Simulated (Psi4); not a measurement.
**HF/def2-SVP run of GeSiH5Cl (SMILES [SiH3][GeH2][Cl])**

What is the energy change on altering one bond length of GeSiH5Cl at HF/def2-SVP? The job is set up through a QCSchema input.

Program for the calculation: Psi4 1.11.

4 further runs of the same task are left out: 3 that didn't finish, 1 set aside as unsound or not needed. Runs told in other sessions of the task aren't counted.

### 1 The system as given

The species is GeSiH5Cl (8 atoms), meant as a singlet with charge 0. SMILES: `[SiH3][GeH2][Cl]`. The coordinates come from a PBE0-D4/def2-TZVP relaxation.

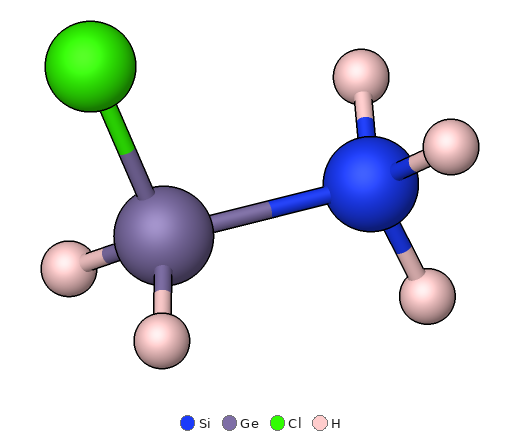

The structure, seen from a chosen angle (silicon blue, germanium purple, chlorine green, hydrogen pink).

### 2 Energy and forces at HF/def2-SVP

job.json

```json
{
 "schema_name": "qcschema_input",
 "schema_version": 1,
 "molecule": {
  "schema_name": "qcschema_molecule",
  "schema_version": 2,
  "symbols": ["Si", "Ge", "Cl", "H", "H", "H", "H", "H"],
  "geometry": [-1.63196748, 1.56337042, -0.57164215, 1.3951848, -1.66673844, 0.22374357, 3.70972136, -0.34714269, 3.33763428, -3.29738311, 0.78650401, -2.6972061, -0.28308097, 3.9281737, -1.24514054, -3.1719053, 1.95700037, 1.73892598, 3.21839256, -2.1452171, -1.9864801, 0.23545988, -4.18366467, 1.09452937],
  "molecular_charge": 0,
  "molecular_multiplicity": 1,
  "fix_symmetry": "c1",
  "fix_com": true,
  "fix_orientation": true
 },
 "driver": "gradient",
 "model": {
  "method": "hf",
  "basis": "def2-SVP"
 },
 "keywords": {
  "puream": true,
  "e_convergence": 1e-09,
  "d_convergence": 1e-08,
  "scf_type": "pk",
  "scf_properties": ["QUADRUPOLE", "MAYER_INDICES", "DIPOLE"]
 }
}
```

Command:

```bash
$ psi4 --qcschema job.json -n 1 --memory 2200MB
```

stdout:

```text
[...]
  Running in c1 symmetry.
[...]
  Nuclear repulsion =  338.365643360099796
[...]
  Multiplicity = 1
[...]
  Nalpha       = 34
  Nbeta        = 34
[...]
    Number of basis functions: 93
[...]
   @RHF iter   1: -2825.16999231151112   -3.28766e+00   2.23890e-02 DIIS/ADIIS
[...]
   @RHF iter  11: -2826.24774177154995   -1.00044e-11   5.12257e-09 DIIS
[...]
    Orbital Energies [Eh]
    ---------------------
    Doubly Occupied:
       1A   -405.230558     2A   -104.771681     3A    -68.769229
       4A    -52.158341     5A    -46.259965     6A    -46.258952
       7A    -46.258835     8A    -10.534801     9A     -8.009378
      10A     -8.006791    11A     -8.006787    12A     -7.215756
      13A     -6.143192    14A     -5.195824    15A     -5.192126
      16A     -5.192072    17A     -4.253277    18A     -4.252949
      19A     -4.252895    20A     -1.670733    21A     -1.667419
      22A     -1.666640    23A     -1.662619    24A     -1.661864
      25A     -1.068791    26A     -0.767076    27A     -0.687296
      28A     -0.521645    29A     -0.513608    30A     -0.492390
      31A     -0.489485    32A     -0.472511    33A     -0.434482
      34A     -0.399410
[...]
  @RHF Final Energy: -2826.24774177154995
   => Energetics <=
    Nuclear Repulsion Energy =            338.3656433600997957
    One-Electron Energy =               -4608.9480130533902411
    Two-Electron Energy =                1444.3346279217400934
    Total Energy =                      -2826.2477417715499541
[...]
 Multipole Moments:
 ------------------------------------------------------------------------------------
     Multipole            Electronic (a.u.)      Nuclear  (a.u.)        Total (a.u.)
 ------------------------------------------------------------------------------------
 L = 1.  Multiply by 2.5417464519 to convert [e a0] to [Debye]
 Dipole X            :        -82.1705837           81.5651151           -0.6054686
 Dipole Y            :         36.8679488          -37.0070736           -0.1391248
 Dipole Z            :        -53.4791831           52.8012155           -0.6779676
 Magnitude           :                                                    0.9195586
 L = 2.  Multiply by 1.3450342976 to convert [e a0^2] to [Debye ang]
 Quadrupole XX       :       -402.9438289          364.9576492          -37.9861798
 Quadrupole XY       :        149.9744879         -149.8269331            0.1475548
[...]
  -Total Gradient:
     Atom            X                  Y                   Z
    ------   -----------------  -----------------  -----------------
       1        0.004817915662    -0.004836502133     0.001483853880
       2       -0.002061042218     0.008854611421     0.003861976026
       3       -0.003768542155    -0.002382777204    -0.005225892357
       4       -0.000770675671    -0.000694516039    -0.001207575255
       5        0.000988041633     0.001238104712    -0.000340741638
       6       -0.000734223393     0.000066023035     0.001433215642
       7        0.002033430840    -0.000249737992    -0.001315722538
       8       -0.000504904714    -0.001995205806     0.001310886248
[...]
```

The result, in JSON:

```text
{
 "driver": "gradient",
 "model": {
  "method": "hf",
  "basis": "def2-SVP"
 },
 "success": true,
 "return_result": [0.00481791566222969, -0.004836502132670811, 0.001483853879940311, -0.002061042218169412, 0.008854611420743314, 0.0038619760259452213, -0.0037685421550717746, -0.002382777204038816, -0.005225892357398898, -0.0007706756710845336, -0.0006945160385331342, -0.001207575254622728, 0.0009880416329304254, 0.0012381047115880561, -0.00034074163828536064, -0.0007342233928580716, 6.602303505698695e-05, 0.001433215641999358, 0.0020334308397396694, -0.00024973799184092177, -0.0013157225377348203, -0.0005049047137749146, -0.001995205805912087, 0.0013108862481263361],
 "properties": {
  "calcinfo_nbasis": 93,
  "calcinfo_nmo": 93,
  "calcinfo_nalpha": 34,
  "calcinfo_nbeta": 34,
  "calcinfo_natom": 8,
  "nuclear_repulsion_energy": 338.3656433600998,
  "return_energy": -2826.24774177155,
  "return_gradient": [0.00481791566222969, -0.004836502132670811, 0.001483853879940311, -0.002061042218169412, 0.008854611420743314, 0.0038619760259452213, -0.0037685421550717746, -0.002382777204038816, -0.005225892357398898, -0.0007706756710845336, -0.0006945160385331342, -0.001207575254622728, 0.0009880416329304254, 0.0012381047115880561, -0.00034074163828536064, -0.0007342233928580716, 6.602303505698695e-05, 0.001433215641999358, 0.0020334308397396694, -0.00024973799184092177, -0.0013157225377348203, -0.0005049047137749146, -0.001995205805912087, 0.0013108862481263361],
  "scf_one_electron_energy": -4608.94801305339,
  "scf_two_electron_energy": 1444.33462792174,
  "scf_dipole_moment": [-0.6054686275900849, -0.13912483910655737, -0.6779675651399515],
  "scf_total_energy": -2826.24774177155,
  "scf_total_gradient": [0.00481791566222969, -0.004836502132670811, 0.001483853879940311, -0.002061042218169412, 0.008854611420743314, 0.0038619760259452213, -0.0037685421550717746, -0.002382777204038816, -0.005225892357398898, -0.0007706756710845336, -0.0006945160385331342, -0.001207575254622728, 0.0009880416329304254, 0.0012381047115880561, -0.00034074163828536064, -0.0007342233928580716, 6.602303505698695e-05, 0.001433215641999358, 0.0020334308397396694, -0.00024973799184092177, -0.0013157225377348203, -0.0005049047137749146, -0.001995205805912087, 0.0013108862481263361],
  "scf_iterations": 11
 }
}
```

Wall time 12 s (1 thread of Intel Xeon Platinum 8259CL at 2.50GHz (Skylake/Cascade Lake), shared host); peak memory 0.34 GiB.

### 3 The distorted shape: the energy at HF/def2-SVP

job.json

```json
{
 "schema_name": "qcschema_input",
 "schema_version": 1,
 "molecule": {
  "schema_name": "qcschema_molecule",
  "schema_version": 2,
  "symbols": ["Si", "Ge", "Cl", "H", "H", "H", "H", "H"],
  "geometry": [-2.54361294, 1.80262109, 0.53351882, 0.48353934, -1.42748778, 1.32890454, 2.7980759, -0.10789202, 4.44279525, -4.20902857, 1.02575468, -1.59204513, -1.19472643, 4.16742436, -0.13997957, -4.08355076, 2.19625104, 2.84408695, 3.21839256, -2.1452171, -1.9864801, -0.67618558, -3.944414, 2.19969034],
  "molecular_charge": 0,
  "molecular_multiplicity": 1,
  "fix_symmetry": "c1"
 },
 "driver": "energy",
 "model": {
  "method": "scf",
  "basis": "def2-SVP"
 },
 "keywords": {
  "reference": "rhf",
  "puream": true,
  "e_convergence": 1e-09,
  "d_convergence": 1e-08,
  "scf_type": "pk"
 }
}
```

Command:

```bash
$ psi4 --qcschema job.json -n 1 --memory 2200MB
```

stdout:

```text
[...]
  Running in c1 symmetry.
[...]
  Nuclear repulsion =  333.756396873686128
[...]
  Multiplicity = 1
[...]
  Nalpha       = 34
  Nbeta        = 34
[...]
    Number of basis functions: 93
[...]
   @RHF iter   1: -2824.94567817585448   -3.38580e+00   2.26285e-02 DIIS/ADIIS
[...]
   @RHF iter  12: -2826.16608267388119   -8.64020e-12   3.54774e-09 DIIS
[...]
    Orbital Energies [Eh]
    ---------------------
    Doubly Occupied:
       1A   -405.261165     2A   -104.785920     3A    -68.782099
       4A    -52.187283     5A    -46.288912     6A    -46.288307
       7A    -46.287429     8A    -10.548796     9A     -8.023326
      10A     -8.020708    11A     -8.020644    12A     -7.243803
      13A     -6.155758    14A     -5.222963    15A     -5.220870
      16A     -5.218976    17A     -4.265943    18A     -4.265414
      19A     -4.265369    20A     -1.697753    21A     -1.695390
      22A     -1.692614    23A     -1.691111    24A     -1.689531
      25A     -1.080534    26A     -0.769907    27A     -0.677667
      28A     -0.525961    29A     -0.514118    30A     -0.499967
      31A     -0.483282    32A     -0.473222    33A     -0.422486
      34A     -0.368062
[...]
  @RHF Final Energy: -2826.16608267388119
   => Energetics <=
    Nuclear Repulsion Energy =            333.7563968736861284
    One-Electron Energy =               -4598.5743810045123610
    Two-Electron Energy =                1438.6519014569453248
    Total Energy =                      -2826.1660826738811920
[...]
 Multipole Moments:
 ------------------------------------------------------------------------------------
     Multipole            Electronic (a.u.)      Nuclear  (a.u.)        Total (a.u.)
 ------------------------------------------------------------------------------------
 L = 1.  Multiply by 2.5417464519 to convert [e a0] to [Debye]
 Dipole X            :          5.0558817           -6.0753888           -1.0195071
 Dipole Y            :         -6.5402549            6.6013950            0.0611401
 Dipole Z            :          2.2775316           -2.4651036           -0.1875720
 Magnitude           :                                                    1.0384200
[...]
```

The result, in JSON:

```text
{
 "driver": "energy",
 "model": {
  "method": "scf",
  "basis": "def2-SVP"
 },
 "success": true,
 "return_result": -2826.166082673881,
 "properties": {
  "calcinfo_nbasis": 93,
  "calcinfo_nmo": 93,
  "calcinfo_nalpha": 34,
  "calcinfo_nbeta": 34,
  "calcinfo_natom": 8,
  "nuclear_repulsion_energy": 333.7563968736861,
  "return_energy": -2826.166082673881,
  "scf_one_electron_energy": -4598.574381004512,
  "scf_two_electron_energy": 1438.6519014569453,
  "scf_dipole_moment": [-1.019507083196654, 0.06114009508911522, -0.18757202340448353],
  "scf_total_energy": -2826.166082673881,
  "scf_iterations": 12
 }
}
```

Run time: 6 s. Hardware: 1 thread of Intel Xeon Platinum 8259CL at 2.50GHz (Skylake/Cascade Lake), shared host; peak memory 0.34 GiB.

### 4 Outcome

At HF/def2-SVP:

| quantity | value |
| --- | --- |
| first shape: total energy | -2826.24774 Eh |
| first shape: dipole moment | 2.34 D |
| first shape: HOMO energy | -10.87 eV |
| first shape: LUMO energy | 2.90 eV |
| first shape: HOMO–LUMO gap | 13.77 eV |
| first shape: largest force on an atom | 0.508 eV/Å |
| distorted shape: total energy | -2826.16608 Eh |
| distorted shape: dipole moment | 2.64 D |
| distorted shape: HOMO energy | -10.02 eV |
| distorted shape: LUMO energy | 1.14 eV |
| distorted shape: HOMO–LUMO gap | 11.15 eV |
| energy change with the Ge2–H7 bond stretched from 1.537 to 2.306 Å | 2.222 eV |

In words: With the Ge2–H7 bond stretched from 1.537 to 2.306 Å the energy rises by 2.22 eV (214 kJ/mol). The first shape isn't relaxed at this level, so the change isn't measured from a minimum. The largest force (first shape) is 0.51 eV/Å: the shape isn't a stationary point for this species at this level.
